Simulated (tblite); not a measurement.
Geometry relaxation of CH$_{8}$F$_{2}$OSi$_{3}$ (charge −1) (part 1 of 2)

The run: geometry relaxation of CH$_{8}$F$_{2}$OSi$_{3}$, charge −1, multiplicity 2. Method and program: GFN2-xTB geometry optimisation, gas phase (tblite 0.8.0).

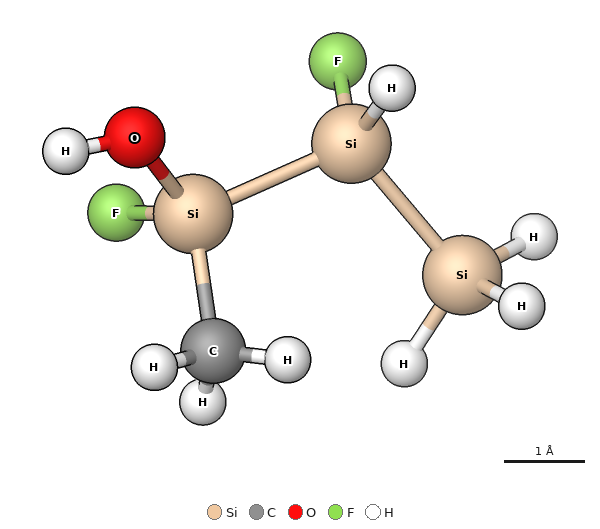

Fig. 1: The starting structure (ball-and-stick view, seen at a tilt). Bond lengths as drawn: C–H 1.03 to 1.07 Å, C–Si 1.83 Å, F–Si 1.66 to 1.68 Å, H–O 0.96 Å, H–Si 1.42 to 1.44 Å, O–Si 1.78 Å and Si–Si 2.23 to 2.24 Å.

The input
```
{"job": {"kind": "relax", "xc": "GFN2-xTB", "basis": "xTB"}, "charge": -1, "multiplicity": 2}
Si    -1.017257    -0.556886    -1.048961
C     -0.224488    -2.185885    -0.766063
O     -2.666223    -0.562776    -0.383688
F     -1.050089    -0.215315    -2.676069
Si     0.183901     1.019528     0.004909
Si     2.285517     0.293432     0.212606
F      0.164632     2.434010    -0.899736
H      0.291315    -2.189966     0.128852
H      0.399079    -2.405533    -1.550741
H     -0.999247    -2.918938    -0.727747
H     -3.375494    -1.142276    -0.685350
H     -0.365112     1.243562     1.299178
H      2.460020    -0.332459     1.476840
H      3.162762     1.429417     0.129366
H      2.582962    -0.639057    -0.816379
```

The first line tells a small driver script what to run in tblite; the rest is the geometry in Å.

Launch command:
```bash
OMP_NUM_THREADS=1 python <driver script> task.json out
```

What the program printed
```
step      E/eV     max force
  0    -685.10941    3.417
  1    -685.56049    1.792
  2    -685.77887    0.896
  3    -685.86474    0.869
  4    -686.02284    1.424
  5    -686.19495    1.473
  6    -686.33477    0.908
  7    -686.41054    0.710
  8    -686.47370    0.621
  9    -686.53589    0.732
 10    -686.56914    0.624
 11    -686.60172    0.701
 12    -686.63587    0.617
 13    -686.67849    0.739
 14    -686.72260    0.760
 15    -686.76442    0.608
 16    -686.79482    0.459
 17    -686.81452    0.342
 18    -686.83116    0.330
 19    -686.84251    0.310
 20    -686.85212    0.297
 21    -686.86183    0.308
 22    -686.87148    0.325
 23    -686.88299    0.364
 24    -686.89807    0.374
 25    -686.91448    0.356
 26    -686.92921    0.286
 27    -686.94117    0.287
 28    -686.95072    0.284
 29    -686.95945    0.262
 30    -686.96677    0.211
 31    -686.97170    0.156
 32    -686.97461    0.123
 33    -686.97704    0.133
 34    -686.97967    0.174
 35    -686.98190    0.153
 36    -686.98365    0.099
 37    -686.98518    0.121
 38    -686.98702    0.135
 39    -686.98937    0.153
 40    -686.99169    0.118
 41    -686.99342    0.097
 42    -686.99463    0.072
 43    -686.99551    0.102
 44    -686.99615    0.081
 45    -686.99657    0.056
 46    -686.99683    0.041
 47    -686.99707    0.041
 48    -686.99734    0.046
 49    -686.99759    0.046
 50    -686.99777    0.035
 51    -686.99787    0.032
 52    -686.99796    0.030
 53    -686.99810    0.033
 54    -686.99833    0.054
 55    -686.99862    0.058
 56    -686.99889    0.042
 57    -686.99904    0.029
 58    -686.99913    0.021
 59    -686.99921    0.030
 60    -686.99935    0.044
 61    -686.99956    0.051
 62    -686.99980    0.045
 63    -686.99998    0.035
 64    -687.00010    0.027
 65    -687.00019    0.032
 66    -687.00030    0.029
 67    -687.00040    0.024
 68    -687.00048    0.023
 69    -687.00055    0.024
 70    -687.00061    0.022
 71    -687.00067    0.022
 72    -687.00073    0.021
 73    -687.00080    0.021
 74    -687.00089    0.026
 75    -687.00099    0.036
 76    -687.00112    0.042
 77    -687.00128    0.040
 78    -687.00149    0.041
 79    -687.00171    0.040
 80    -687.00187    0.029
 81    -687.00195    0.024
 82    -687.00202    0.025
 83    -687.00211    0.027
 84    -687.00226    0.040
 85    -687.00251    0.064
 86    -687.00285    0.073
 87    -687.00319    0.056
 88    -687.00347    0.045
 89    -687.00366    0.033
 90    -687.00380    0.035
 91    -687.00394    0.031
 92    -687.00408    0.031
 93    -687.00421    0.033
 94    -687.00432    0.039
 95    -687.00442    0.034
 96    -687.00450    0.023
 97    -687.00457    0.022
 98    -687.00464    0.027
 99    -687.00473    0.037
100    -687.00483    0.035
101    -687.00493    0.026
102    -687.00500    0.021
103    -687.00504    0.018
104    -687.00509    0.018
105    -687.00514    0.022
106    -687.00520    0.021
107    -687.00525    0.019
108    -687.00529    0.021
109    -687.00534    0.020
110    -687.00540    0.022
111    -687.00546    0.021
112    -687.00553    0.023
113    -687.00563    0.024
114    -687.00578    0.026
115    -687.00599    0.038
116    -687.00623    0.043
117    -687.00649    0.057
118    -687.00676    0.042
119    -687.00703    0.069
120    -687.00741    0.058
121    -687.00793    0.054
122    -687.00828    0.061
123    -687.00861    0.082
124    -687.00904    0.084
125    -687.00937    0.054
126    -687.00963    0.031
127    -687.00976    0.029
128    -687.00999    0.047
129    -687.01019    0.044
130    -687.01038    0.033
131    -687.01050    0.029
132    -687.01060    0.023
133    -687.01069    0.032
134    -687.01074    0.040
135    -687.01086    0.025
136    -687.01094    0.021
137    -687.01101    0.018
138    -687.01106    0.020
139    -687.01114    0.020
140    -687.01118    0.018
141    -687.01123    0.014
142    -687.01127    0.017
143    -687.01134    0.021
144    -687.01144    0.029
145    -687.01157    0.039
146    -687.01171    0.055
147    -687.01190    0.048
148    -687.01212    0.034
149    -687.01229    0.022
150    -687.01241    0.027
151    -687.01256    0.032
152    -687.01273    0.042
153    -687.01285    0.057
154    -687.01308    0.032
155    -687.01324    0.031
156    -687.01339    0.033
157    -687.01355    0.036
158    -687.01372    0.039
159    -687.01398    0.061
160    -687.01421    0.061
161    -687.01441    0.073
162    -687.01462    0.048
163    -687.01483    0.032
164    -687.01500    0.035
165    -687.01520    0.046
166    -687.01552    0.043
167    -687.01581    0.036
168    -687.01605    0.030
169    -687.01622    0.042
170    -687.01619    0.070
171    -687.01650    0.031
172    -687.01659    0.019
173    -687.01671    0.018
174    -687.01675    0.019
175    -687.01685    0.018
176    -687.01690    0.019
177    -687.01694    0.017
178    -687.01696    0.011
179    -687.01697    0.010
180    -687.01698    0.009
181    -687.01699    0.009
182    -687.01700    0.008
183    -687.01701    0.007
```

Trajectory as extended XYZ (Å, eV, eV/Å), 28 frames, from step=0 to step=183
```
15
Properties=species:S:1:pos:R:3:forces:R:3 step=0 energy=-685.10941
Si   -1.0173   -0.5569   -1.0490   -1.4600   2.5740   1.7100
C    -0.2245   -2.1859   -0.7661   -1.8380  -0.5090  -0.3950
O    -2.6662   -0.5628   -0.3837    1.1440  -0.1590  -1.1000
F    -1.0501   -0.2153   -2.6761   -0.6590  -0.6480  -0.3740
Si    0.1839    1.0195    0.0049    0.2950  -1.8550  -0.8270
Si    2.2855    0.2934    0.2126   -1.6070   0.6190  -0.5800
F     0.1646    2.4340   -0.8997   -0.3790   1.0340   0.0130
H     0.2913   -2.1900    0.1289    0.9480  -0.0320   1.5040
H     0.3991   -2.4055   -1.5507    1.5440  -0.6900  -1.6810
H    -0.9992   -2.9189   -0.7277   -0.3750  -0.9170   0.0870
H    -3.3755   -1.1423   -0.6854    0.4420   0.1410  -0.1180
H    -0.3651    1.2436    1.2992   -0.5220   1.1160   0.8610
H     2.4600   -0.3325    1.4768    0.8910  -0.5110   1.1710
H     3.1628    1.4294    0.1294    1.0530   0.6000   0.2890
H     2.5830   -0.6391   -0.8164    0.5210  -0.7630  -0.5590
15
Properties=species:S:1:pos:R:3:forces:R:3 step=7 energy=-686.41054
Si   -1.0979   -0.4942   -1.0271    0.0230   0.1170   0.2880
C    -0.3225   -2.2409   -0.8326    0.0130   0.0080   0.1140
O    -2.6785   -0.4829   -0.5130    0.1100  -0.1410  -0.1040
F    -1.2972   -0.4558   -2.6747   -0.2290  -0.1570  -0.3260
Si    0.1346    1.0190    0.1010    0.4340  -0.1130   0.0250
Si    2.3182    0.3384    0.1373   -0.0210   0.1860   0.3830
F     0.0365    2.5863   -0.7481    0.0000  -0.5920   0.3910
H     0.2568   -2.2211    0.0774    0.0930  -0.0490   0.3530
H     0.4054   -2.4607   -1.6042   -0.1350   0.0300  -0.2950
H    -0.9983   -3.0933   -0.7471   -0.1180   0.1640  -0.1660
H    -3.2738   -1.1839   -0.7827    0.1500   0.1010  -0.0320
H    -0.4687    1.6324    1.3473   -0.0360   0.2420  -0.2380
H     2.7037   -0.3438    1.5550   -0.1420   0.1850  -0.6250
H     3.3834    1.4164    0.2428   -0.1400  -0.3640  -0.1550
H     2.7305   -0.7449   -0.8345   -0.0040   0.3840   0.3900
15
Properties=species:S:1:pos:R:3:forces:R:3 step=14 energy=-686.72260
Si   -1.0783   -0.4599   -1.0896    0.5270  -0.2620   0.4600
C    -0.3208   -2.2273   -0.8210   -0.1280  -0.0070  -0.1410
O    -2.6264   -0.4805   -0.5260   -0.1850   0.1490   0.2940
F    -1.4528   -0.6188   -2.7066   -0.1700  -0.1850  -0.7170
Si    0.0865    0.9431    0.2561    0.1360   0.0120   0.0800
Si    2.3295    0.3982    0.1981   -0.0260   0.3640   0.1660
F     0.0507    2.4197   -0.6453    0.1640  -0.2070  -0.2990
H     0.2596   -2.2872    0.1040   -0.1160   0.0490  -0.2900
H     0.3441   -2.4413   -1.6588    0.0410  -0.0360   0.1780
H    -1.0569   -3.0437   -0.7973    0.0740   0.3070   0.0120
H    -3.1929   -1.1747   -0.8479   -0.0830  -0.0780  -0.0660
H    -0.4906    1.8274    1.3230   -0.0360   0.0150   0.4360
H     2.7090   -0.3080    1.4433   -0.0770  -0.0110   0.3440
H     3.4826    1.3586    0.1969   -0.1440  -0.0670  -0.1200
H     2.7892   -0.6347   -0.7321    0.0230  -0.0410  -0.3360
15
Properties=species:S:1:pos:R:3:forces:R:3 step=21 energy=-686.86183
Si   -1.0531   -0.4612   -1.1135    0.2210  -0.0780  -0.1050
C    -0.3206   -2.2213   -0.8553   -0.0060   0.0260  -0.0200
O    -2.5904   -0.4861   -0.4855   -0.0140   0.0520   0.0380
F    -1.5181   -0.7167   -2.7729   -0.0860  -0.0640   0.0920
Si    0.0804    0.9353    0.3157   -0.1230  -0.1230  -0.0030
Si    2.3334    0.4197    0.2533   -0.0490   0.0980   0.1510
F     0.1111    2.2915   -0.7048   -0.0190   0.1480   0.0020
H     0.2480   -2.2858    0.0701   -0.0690   0.0250  -0.0390
H     0.3633   -2.4698   -1.6637   -0.1050  -0.0840   0.0180
H    -1.1056   -2.9797   -0.8155    0.1260   0.0190  -0.0680
H    -3.1695   -1.1435   -0.8635   -0.0540   0.0050  -0.0150
H    -0.4603    1.8582    1.4351    0.2750  -0.0640  -0.1220
H     2.6743   -0.2838    1.5197    0.0740   0.0530   0.0120
H     3.4770    1.3684    0.1476   -0.0730   0.0050   0.0760
H     2.7624   -0.5543   -0.7699   -0.0980  -0.0180  -0.0170
15
Properties=species:S:1:pos:R:3:forces:R:3 step=28 energy=-686.95072
Si   -1.0230   -0.4859   -1.1797   -0.0140   0.0030  -0.2840
C    -0.3130   -2.2421   -0.9014   -0.0290  -0.0750   0.0160
O    -2.5330   -0.4747   -0.4784   -0.0870   0.0530   0.1260
F    -1.6376   -0.8380   -2.7860   -0.0200  -0.0120  -0.0400
Si    0.0661    0.9241    0.2842   -0.0780   0.1390  -0.0520
Si    2.2967    0.4429    0.3448    0.2040  -0.0920   0.0460
F     0.1071    2.2981   -0.7069   -0.0940   0.0180  -0.0330
H     0.2190   -2.2646    0.0443    0.0860  -0.1450  -0.0320
H     0.3617   -2.5579   -1.6899    0.1070   0.0900   0.0210
H    -1.1055   -2.9845   -0.8621   -0.0850  -0.0620   0.0830
H    -3.1646   -1.0771   -0.8646   -0.0240   0.0260  -0.0190
H    -0.2268    1.8461    1.4522    0.0560   0.0240   0.1420
H     2.7304   -0.2312    1.6008   -0.0580  -0.0090  -0.1170
H     3.4146    1.3982    0.1954    0.0100   0.1140   0.0280
H     2.6402   -0.4824   -0.7558    0.0260  -0.0720   0.1140
15
Properties=species:S:1:pos:R:3:forces:R:3 step=35 energy=-686.98190
Si   -1.0201   -0.4916   -1.2201   -0.0500  -0.0450   0.0090
C    -0.3186   -2.2570   -0.9055    0.0400  -0.0460  -0.0020
O    -2.5204   -0.4622   -0.4797   -0.0140   0.0330   0.0160
F    -1.6848   -0.8770   -2.8094    0.0260  -0.0270   0.0420
Si    0.0635    0.9519    0.2563   -0.0190   0.0310  -0.0160
Si    2.3023    0.4528    0.3576    0.0140  -0.0340  -0.1490
F     0.0539    2.3344   -0.7142   -0.0440  -0.0510   0.0450
H     0.2299   -2.3040    0.0307    0.0080   0.0490   0.0340
H     0.3691   -2.5556   -1.6899    0.0110  -0.0110  -0.0600
H    -1.1042   -3.0099   -0.8571   -0.0320   0.0310  -0.0310
H    -3.1770   -1.0423   -0.8615    0.0360   0.0560  -0.0030
H    -0.1437    1.8445    1.4845    0.0250  -0.0050  -0.0060
H     2.7349   -0.2380    1.5902   -0.0390  -0.0170   0.0730
H     3.4010    1.4384    0.2239   -0.0330  -0.0070  -0.0130
H     2.6466   -0.5135   -0.7087    0.0700   0.0430   0.0600
15
Properties=species:S:1:pos:R:3:forces:R:3 step=42 energy=-686.99463
Si   -1.0171   -0.5045   -1.2176   -0.0090   0.0640   0.0120
C    -0.3080   -2.2661   -0.9124   -0.0370   0.0280  -0.0040
O    -2.5142   -0.4333   -0.4724    0.0320  -0.0350  -0.0160
F    -1.6918   -0.9182   -2.7888   -0.0160  -0.0010  -0.0310
Si    0.0597    0.9510    0.2475    0.0250  -0.0050   0.0140
Si    2.3001    0.4433    0.3334   -0.0030  -0.0270  -0.0670
F    -0.0113    2.3379   -0.7065    0.0060  -0.0240   0.0270
H     0.2370   -2.3041    0.0272    0.0120  -0.0490  -0.0490
H     0.3693   -2.5622   -1.7090    0.0110   0.0050   0.0560
H    -1.1056   -3.0058   -0.8717    0.0180  -0.0320   0.0320
H    -3.1828   -0.9918   -0.8640   -0.0210   0.0360   0.0060
H    -0.0927    1.8374    1.4967    0.0020  -0.0200  -0.0320
H     2.6845   -0.2317    1.5947   -0.0090   0.0380   0.0350
H     3.3745    1.4570    0.2229   -0.0190  -0.0210   0.0130
H     2.7307   -0.5382   -0.6830    0.0070   0.0410   0.0050
15
Properties=species:S:1:pos:R:3:forces:R:3 step=49 energy=-686.99759
Si   -1.0172   -0.5047   -1.2230    0.0000  -0.0050   0.0460
C    -0.3090   -2.2676   -0.9122   -0.0040  -0.0060  -0.0060
O    -2.5083   -0.4319   -0.4680    0.0030  -0.0040  -0.0140
F    -1.6985   -0.9224   -2.7913   -0.0160   0.0040  -0.0140
Si    0.0627    0.9450    0.2447   -0.0080  -0.0270  -0.0150
Si    2.2995    0.4358    0.3211   -0.0020   0.0010   0.0280
F    -0.0225    2.3361   -0.6976    0.0130   0.0090  -0.0110
H     0.2427   -2.3132    0.0228   -0.0040   0.0070  -0.0080
H     0.3704   -2.5626   -1.7067    0.0060  -0.0070   0.0010
H    -1.1014   -3.0128   -0.8678    0.0000  -0.0080   0.0080
H    -3.1939   -0.9648   -0.8653   -0.0050   0.0180  -0.0050
H    -0.0767    1.8257    1.4943   -0.0100  -0.0100   0.0150
H     2.6658   -0.2123    1.6045    0.0000   0.0120  -0.0200
H     3.3614    1.4595    0.2269    0.0190   0.0160  -0.0050
H     2.7573   -0.5390   -0.6853    0.0080  -0.0010   0.0000
15
Properties=species:S:1:pos:R:3:forces:R:3 step=56 energy=-686.99889
Si   -1.0197   -0.5134   -1.2198   -0.0230  -0.0020  -0.0320
C    -0.3107   -2.2770   -0.9143   -0.0010   0.0070   0.0060
O    -2.5104   -0.4308   -0.4668   -0.0040   0.0020   0.0130
F    -1.7142   -0.9184   -2.7906    0.0120  -0.0070   0.0130
Si    0.0627    0.9346    0.2426    0.0390  -0.0060   0.0060
Si    2.3050    0.4442    0.3179   -0.0070   0.0270   0.0310
F    -0.0125    2.3300   -0.6955   -0.0120  -0.0040   0.0030
H     0.2438   -2.3123    0.0192    0.0060  -0.0100   0.0040
H     0.3700   -2.5726   -1.7077   -0.0130  -0.0020  -0.0020
H    -1.0980   -3.0272   -0.8609   -0.0030   0.0070  -0.0050
H    -3.2090   -0.9347   -0.8788    0.0030   0.0080  -0.0090
H    -0.0823    1.8062    1.5003   -0.0110  -0.0060  -0.0120
H     2.6636   -0.1958    1.6053    0.0170  -0.0010   0.0060
H     3.3673    1.4702    0.2249   -0.0090   0.0060  -0.0010
H     2.7768   -0.5321   -0.6787    0.0060  -0.0190  -0.0200
15
Properties=species:S:1:pos:R:3:forces:R:3 step=63 energy=-686.99998
Si   -1.0249   -0.5196   -1.2216    0.0270  -0.0010  -0.0030
C    -0.3148   -2.2823   -0.9153   -0.0010  -0.0160  -0.0040
O    -2.5122   -0.4284   -0.4622   -0.0020   0.0020  -0.0150
F    -1.7281   -0.9294   -2.7878    0.0070  -0.0010   0.0120
Si    0.0736    0.9187    0.2403   -0.0220   0.0260   0.0090
Si    2.3194    0.4551    0.3266   -0.0090  -0.0050  -0.0110
F    -0.0135    2.3184   -0.6922    0.0000  -0.0100  -0.0020
H     0.2464   -2.3190    0.0143   -0.0030  -0.0040  -0.0010
H     0.3589   -2.5823   -1.7128    0.0030   0.0110  -0.0130
H    -1.1018   -3.0319   -0.8582   -0.0210   0.0010   0.0110
H    -3.2202   -0.8988   -0.8971   -0.0030   0.0020   0.0090
H    -0.0940    1.7850    1.4973   -0.0010  -0.0140  -0.0040
H     2.6826   -0.1814    1.6144    0.0230   0.0120   0.0000
H     3.3717    1.4904    0.2226   -0.0040  -0.0080   0.0080
H     2.7893   -0.5238   -0.6713    0.0070   0.0050   0.0030
15
Properties=species:S:1:pos:R:3:forces:R:3 step=70 energy=-687.00061
Si   -1.0228   -0.5241   -1.2222    0.0080   0.0060   0.0010
C    -0.3191   -2.2883   -0.9168   -0.0010  -0.0030   0.0030
O    -2.5106   -0.4231   -0.4650   -0.0060   0.0120   0.0040
F    -1.7308   -0.9380   -2.7843    0.0090   0.0050  -0.0100
Si    0.0750    0.9125    0.2411   -0.0170   0.0040  -0.0010
Si    2.3235    0.4597    0.3309    0.0100  -0.0070  -0.0140
F    -0.0159    2.3112   -0.6923    0.0040  -0.0030   0.0080
H     0.2470   -2.3274    0.0096    0.0020  -0.0050   0.0020
H     0.3497   -2.5861   -1.7193   -0.0130  -0.0180  -0.0010
H    -1.1110   -3.0324   -0.8542    0.0030  -0.0060  -0.0060
H    -3.2251   -0.8793   -0.9041    0.0030  -0.0040   0.0050
H    -0.1034    1.7725    1.4982    0.0030   0.0000   0.0010
H     2.7048   -0.1670    1.6183   -0.0020   0.0000   0.0040
H     3.3714    1.4984    0.2239   -0.0020   0.0120  -0.0050
H     2.7995   -0.5175   -0.6668   -0.0030   0.0070   0.0100
15
Properties=species:S:1:pos:R:3:forces:R:3 step=77 energy=-687.00128
Si   -1.0179   -0.5272   -1.2227    0.0070  -0.0260  -0.0020
C    -0.3273   -2.2992   -0.9179   -0.0090  -0.0050  -0.0070
O    -2.5078   -0.4062   -0.4708    0.0110  -0.0150  -0.0210
F    -1.7185   -0.9377   -2.7900   -0.0020   0.0100   0.0120
Si    0.0746    0.9052    0.2453    0.0270  -0.0290  -0.0080
Si    2.3277    0.4669    0.3340    0.0180  -0.0030  -0.0160
F    -0.0140    2.3043   -0.6859   -0.0040   0.0130   0.0070
H     0.2487   -2.3443    0.0028   -0.0140   0.0020  -0.0140
H     0.3286   -2.6075   -1.7275   -0.0010   0.0090   0.0020
H    -1.1241   -3.0380   -0.8496   -0.0100   0.0110   0.0180
H    -3.2260   -0.8634   -0.9031    0.0080  -0.0020   0.0000
H    -0.1116    1.7578    1.5030   -0.0010   0.0180   0.0160
H     2.7256   -0.1473    1.6227   -0.0120   0.0000   0.0010
H     3.3628    1.5185    0.2173   -0.0110   0.0000  -0.0080
H     2.8114   -0.5110   -0.6605   -0.0090   0.0160   0.0190
```

The GFN2-xTB geometry optimisation behind this (15 atoms in its input) needed 4.8 s on one thread of Arm Neoverse V1. The host was shared with other jobs.
